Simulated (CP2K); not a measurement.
# C2H7AlO (SMILES C[CH2][AlH][OH]) at PBE0/TZV2P-MOLOPT-PBE0-GTH (core potential)

Aim: the energy change on altering one bond length of C2H7AlO at PBE0/TZV2P-MOLOPT-PBE0-GTH (core potential), from 2 runs. 

The results are computed with CP2K 2026.2.

### Step 1. The structure to begin with

C2H7AlO: 11 atoms, total charge 0, spin state singlet. As SMILES, `C[CH2][AlH][OH]`. Geometry: relaxed at PBE0-D4/def2-TZVP. This is one conformer, not always the lowest.

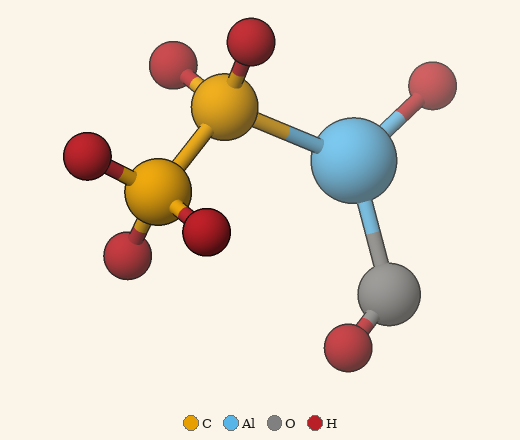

The structure, seen from a chosen angle (carbon amber, aluminium blue, oxygen grey, hydrogen red).

### Step 2. A single-point energy at PBE0/TZV2P-MOLOPT-PBE0-GTH (core potential)

molecule.xyz reads:

```xyz
11

C     -1.111600     0.829400     0.106400
C      0.175900     0.388000     0.802000
Al     1.254500    -0.947900    -0.137800
O      0.762600    -1.576800    -1.639300
H     -1.791000    -0.011900    -0.058700
H     -1.662600     1.575000     0.687600
H     -0.910600     1.273300    -0.872900
H     -0.049300    -0.010000     1.800700
H      0.818800     1.256800     0.997900
H      2.622300    -1.522700     0.412400
H     -0.043800    -1.310100    -2.077800
```

run.inp reads:

```
&FORCE_EVAL
   METHOD QUICKSTEP
   &DFT
      BASIS_SET_FILE_NAME BASIS_MOLOPT_UZH
      BASIS_SET_FILE_NAME BASIS_ADMM_UZH
      POTENTIAL_FILE_NAME POTENTIAL_UZH
      &QS
         METHOD GPW
         EPS_DEFAULT 1.0E-10
      &END QS
      &MGRID
         CUTOFF 400
         REL_CUTOFF 50
         NGRIDS 4
      &END MGRID
      &POISSON
         PERIODIC NONE
         POISSON_SOLVER MULTIPOLE
      &END POISSON
      &SCF
         SCF_GUESS ATOMIC
         EPS_SCF 1.0E-06
         MAX_SCF 150
         ADDED_MOS 10
         &DIAGONALIZATION
            ALGORITHM STANDARD
         &END DIAGONALIZATION
         &MIXING
            METHOD DIRECT_P_MIXING
            ALPHA 0.4
         &END MIXING
      &END SCF
      &XC
         &XC_FUNCTIONAL
            &PBE
               SCALE_X 0.75
               SCALE_C 1.0
            &END PBE
         &END XC_FUNCTIONAL
         &HF
            FRACTION 0.25
            &SCREENING
               EPS_SCHWARZ 1.0E-09
            &END SCREENING
            &MEMORY
               MAX_MEMORY 1050
            &END MEMORY
         &END HF
      &END XC
      &AUXILIARY_DENSITY_MATRIX_METHOD
         ADMM_TYPE ADMMS
         EXCH_CORRECTION_FUNC PBEX
      &END AUXILIARY_DENSITY_MATRIX_METHOD
      &PRINT
         &MOMENTS
            PERIODIC F
            REFERENCE COM
            MAX_MOMENT 1
         &END MOMENTS
         &MO ON
            ENERGIES T
            OCCUPATION_NUMBERS T
            NDIGITS 6
            &EACH
               QS_SCF 0
            &END EACH
            ADD_LAST NUMERIC
         &END MO
         &HIRSHFELD OFF
         &END HIRSHFELD
      &END PRINT
   &END DFT
   &SUBSYS
      &CELL
         ABC 11.4 10.2 10.9
         PERIODIC NONE
      &END CELL
      &TOPOLOGY
         COORD_FILE_NAME molecule.xyz
         COORD_FILE_FORMAT XYZ
         &CENTER_COORDINATES
         &END CENTER_COORDINATES
      &END TOPOLOGY
      &KIND C
         BASIS_SET ORB TZV2P-MOLOPT-PBE0-GTH-q4
         BASIS_SET AUX_FIT admm-tzp-q4
         POTENTIAL GTH-PBE0-q4
      &END KIND
      &KIND Al
         BASIS_SET ORB TZV2P-MOLOPT-PBE0-GTH-q3
         BASIS_SET AUX_FIT admm-tzp-q3
         POTENTIAL GTH-PBE0-q3
      &END KIND
      &KIND O
         BASIS_SET ORB TZV2P-MOLOPT-PBE0-GTH-q6
         BASIS_SET AUX_FIT admm-tzp-q6
         POTENTIAL GTH-PBE0-q6
      &END KIND
      &KIND H
         BASIS_SET ORB TZV2P-MOLOPT-PBE0-GTH-q1
         BASIS_SET AUX_FIT admm-tzp-q1
         POTENTIAL GTH-PBE0-q1
      &END KIND
   &END SUBSYS
&END FORCE_EVAL

&GLOBAL
   PROJECT run
   RUN_TYPE ENERGY
   PRINT_LEVEL MEDIUM
&END GLOBAL
```

The run is started by

```bash
$ OMP_NUM_THREADS=1 cp2k.psmp -i run.inp -o run.out
```

The log of the run:

```text
CP2K| version string:                                       CP2K version 2026.2
[...]
 GLOBAL| Method name                                                        CP2K
[...]
 GLOBAL| Run type                                                         ENERGY
[...]
 DFT| Spin restricted Kohn-Sham (RKS) calculation                            RKS
 DFT| Multiplicity                                                             1
[...]
 DFT| Charge                                                                   0
[...]
 FUNCTIONAL| PBE:
 QS| Method:                                                                 GPW
[...]
 QS| Density cutoff [a.u.]:                                                200.0
[...]
 QS| Relative density cutoff [a.u.]:                                        25.0
[...]
                             - Atoms:                                         11
[...]
                             - Spherical basis functions:                    214
[...]
 Number of electrons:                                                         24
[...]
     1 P_Mix/Diag. 0.40E+00    4.6     1.09510614       -32.0064183089 -3.20E+01
[...]
    14 DIIS/Diag.  0.13E-05    3.1     0.00000098       -33.6548322081 -1.13E-11
  *** SCF run converged in    14 steps ***
[...]
  Overlap energy of the core charge distribution:               0.00000158030986
  Self energy of the core charge distribution:                -83.05181945755835
  Core Hamiltonian energy:                                     24.87948142868425
  Hartree energy:                                              34.84386244947697
  Exchange-correlation energy:                                 -7.94892131093976
  Hartree-Fock Exchange energy:                                -2.37743689809357
  Total energy:                                               -33.65483220812060
[...]
                     Mulliken Population Analysis
 #  Atom  Element  Kind  Atomic population                           Net charge
       1     C        1          4.140777                             -0.140777
       2     C        1          4.329405                             -0.329405
       3     Al       2          2.344786                              0.655214
       4     O        3          6.500741                             -0.500741
       5     H        4          0.952377                              0.047623
       6     H        4          0.943398                              0.056602
       7     H        4          0.951965                              0.048035
       8     H        4          0.938113                              0.061887
       9     H        4          0.937417                              0.062583
      10     H        4          1.082466                             -0.082466
      11     H        4          0.878556                              0.121444
 # Total charge                             24.000000                 -0.000000
[...]
 ENERGY| Total FORCE_EVAL ( QS ) energy [hartree]            -33.654832208120595
[...]
```

Run time: 46 s. Hardware: 1 thread of Intel Xeon 6975P-C (Granite Rapids), shared host; peak memory 1.3 GiB.

### Step 3. The distorted shape, same level

molecule.xyz reads:

```xyz
11

C     -1.497879     0.961830    -0.102296
C      0.175900     0.388000     0.802000
Al     1.254500    -0.947900    -0.137800
O      0.762600    -1.576800    -1.639300
H     -2.177279     0.120530    -0.267396
H     -2.048879     1.707430     0.478904
H     -1.296879     1.405730    -1.081596
H     -0.049300    -0.010000     1.800700
H      0.818800     1.256800     0.997900
H      2.622300    -1.522700     0.412400
H     -0.043800    -1.310100    -2.077800
```

calc.inp reads:

```
&GLOBAL
   PROJECT_NAME calc
   RUN_TYPE ENERGY
   PRINT_LEVEL MEDIUM
&END GLOBAL

&FORCE_EVAL
   METHOD QS
   &DFT
      BASIS_SET_FILE_NAME BASIS_MOLOPT_UZH
      BASIS_SET_FILE_NAME BASIS_ADMM_UZH
      POTENTIAL_FILE_NAME POTENTIAL_UZH
      CHARGE 0
      MULTIPLICITY 1
      &QS
         METHOD GPW
         EPS_DEFAULT 1.0E-10
      &END QS
      &MGRID
         CUTOFF 400
         REL_CUTOFF 50
         NGRIDS 4
      &END MGRID
      &POISSON
         PERIODIC NONE
         POISSON_SOLVER MULTIPOLE
      &END POISSON
      &SCF
         SCF_GUESS ATOMIC
         EPS_SCF 1.0E-06
         MAX_SCF 100
         ADDED_MOS 5
         &DIAGONALIZATION
            ALGORITHM STANDARD
         &END DIAGONALIZATION
         &MIXING
            METHOD DIRECT_P_MIXING
            ALPHA 0.4
         &END MIXING
      &END SCF
      &XC
         &XC_FUNCTIONAL
            &PBE
               SCALE_X 0.75
               SCALE_C 1.0
            &END PBE
         &END XC_FUNCTIONAL
         &HF
            FRACTION 0.25
            &SCREENING
               EPS_SCHWARZ 1.0E-09
               SCREEN_ON_INITIAL_P F
            &END SCREENING
            &INTERACTION_POTENTIAL
               POTENTIAL_TYPE COULOMB
            &END INTERACTION_POTENTIAL
            &MEMORY
               MAX_MEMORY 1050
            &END MEMORY
         &END HF
      &END XC
      &AUXILIARY_DENSITY_MATRIX_METHOD
         ADMM_TYPE ADMMS
         EXCH_CORRECTION_FUNC PBEX
      &END AUXILIARY_DENSITY_MATRIX_METHOD
      &PRINT
         &MOMENTS
            PERIODIC F
            REFERENCE COM
            MAX_MOMENT 1
         &END MOMENTS
         &MO ON
            ENERGIES T
            OCCUPATION_NUMBERS T
            NDIGITS 6
            &EACH
               QS_SCF 0
            &END EACH
            ADD_LAST NUMERIC
         &END MO
         &HIRSHFELD OFF
         &END HIRSHFELD
      &END PRINT
   &END DFT
   &SUBSYS
      &CELL
         ABC [angstrom] 11.8 10.3 10.9
         PERIODIC NONE
      &END CELL
      &TOPOLOGY
         COORD_FILE_NAME molecule.xyz
         COORD_FILE_FORMAT XYZ
         &CENTER_COORDINATES
         &END CENTER_COORDINATES
      &END TOPOLOGY
      &KIND C
         BASIS_SET ORB TZV2P-MOLOPT-PBE0-GTH-q4
         BASIS_SET AUX_FIT admm-tzp-q4
         POTENTIAL GTH-PBE0-q4
      &END KIND
      &KIND Al
         BASIS_SET ORB TZV2P-MOLOPT-PBE0-GTH-q3
         BASIS_SET AUX_FIT admm-tzp-q3
         POTENTIAL GTH-PBE0-q3
      &END KIND
      &KIND O
         BASIS_SET ORB TZV2P-MOLOPT-PBE0-GTH-q6
         BASIS_SET AUX_FIT admm-tzp-q6
         POTENTIAL GTH-PBE0-q6
      &END KIND
      &KIND H
         BASIS_SET ORB TZV2P-MOLOPT-PBE0-GTH-q1
         BASIS_SET AUX_FIT admm-tzp-q1
         POTENTIAL GTH-PBE0-q1
      &END KIND
   &END SUBSYS
&END FORCE_EVAL
```

The run is started by

```bash
$ OMP_NUM_THREADS=1 cp2k.psmp calc.inp > calc.out
```

The log of the run, cut to the lines that bear on the results:

```text
CP2K| version string:                                       CP2K version 2026.2
[...]
 GLOBAL| Method name                                                        CP2K
[...]
 GLOBAL| Run type                                                         ENERGY
[...]
 DFT| Spin restricted Kohn-Sham (RKS) calculation                            RKS
 DFT| Multiplicity                                                             1
[...]
 DFT| Charge                                                                   0
[...]
 FUNCTIONAL| PBE:
 QS| Method:                                                                 GPW
[...]
 QS| Density cutoff [a.u.]:                                                200.0
[...]
 QS| Relative density cutoff [a.u.]:                                        25.0
[...]
                             - Atoms:                                         11
[...]
                             - Spherical basis functions:                    214
[...]
 Number of electrons:                                                         24
[...]
     1 P_Mix/Diag. 0.40E+00    4.6     0.92686844       -31.6612195352 -3.17E+01
[...]
    15 DIIS/Diag.  0.17E-05    2.8     0.00000074       -33.6007776928 -9.34E-12
  *** SCF run converged in    15 steps ***
[...]
  Overlap energy of the core charge distribution:               0.00000156968107
  Self energy of the core charge distribution:                -83.05181945755835
  Core Hamiltonian energy:                                     24.49963467933837
  Hartree energy:                                              35.14149200184719
  Exchange-correlation energy:                                 -7.84811449515683
  Hartree-Fock Exchange energy:                                -2.34197199097124
  Total energy:                                               -33.60077769281979
[...]
                     Mulliken Population Analysis
 #  Atom  Element  Kind  Atomic population                           Net charge
       1     C        1          4.181866                             -0.181866
       2     C        1          4.383468                             -0.383468
       3     Al       2          2.319332                              0.680668
[...]
 ENERGY| Total FORCE_EVAL ( QS ) energy [hartree]            -33.600777692819790
[...]
```

It took 48 s on 1 thread of Intel Xeon 6975P-C (Granite Rapids), shared host; peak memory 1.2 GiB.

### Step 4. Results

Level: PBE0/TZV2P-MOLOPT-PBE0-GTH (core potential).

| quantity | value |
| --- | --- |
| first shape: total energy | -33.65483 Eh |
| first shape: dipole moment | 1.93 D |
| first shape: HOMO energy | -7.52 eV |
| first shape: LUMO energy | -0.40 eV |
| first shape: HOMO–LUMO gap | 7.11 eV |
| distorted shape: total energy | -33.60078 Eh |
| distorted shape: dipole moment | 1.90 D |
| distorted shape: HOMO energy | -7.73 eV |
| distorted shape: LUMO energy | -0.39 eV |
| distorted shape: HOMO–LUMO gap | 7.35 eV |
| energy change with the C1–C2 bond stretched from 1.529 to 1.987 Å | 1.471 eV |

With the C1–C2 bond stretched from 1.529 to 1.987 Å the energy rises by 1.47 eV (142 kJ/mol).
